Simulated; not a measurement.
# Layer-resolved density of states of five layers of 1T-BiSBr

The density of states of five layers of 1T-BiSBr, projected onto the atoms of each layer (PBE-D3(BJ), 12 × 12 k-points in the plane). Symbols along the top name the layers, the dashed line is the valence edge. The brightest or darkest 1 % of values share one colour.

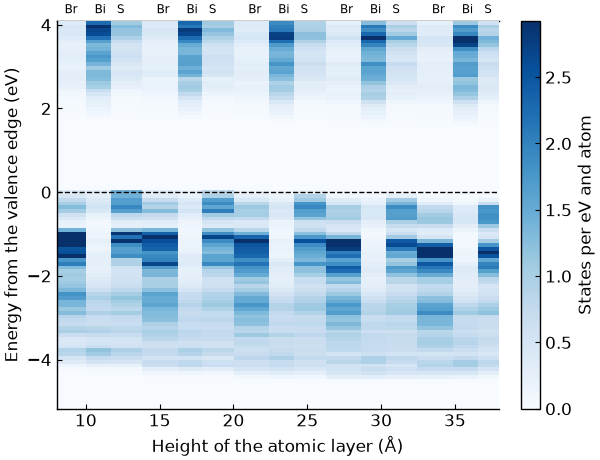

On this mesh of k-points the gap is 1.57 eV, and no layer has states in it. In the top 1 eV of the valence band the S layer at 12.4 Å has the most states per atom (1.33 per eV), in the lowest 1 eV of the conduction band the Bi layer at 35.8 Å (0.56). Only some of the empty bands were computed, so the map stops below the last of them and may lack states near its top. Spin–orbit coupling is left out. The sheet is a model: the run doesn't tell whether it can be made.

The run (SCF, bands and DOS, PBE-D3(BJ), BiSBr, 15 atoms, k-mesh 12×12×1, cutoff 420 eV) took 89 s on 4 threads of AMD EPYC 7R13 (Zen 3), shared host.
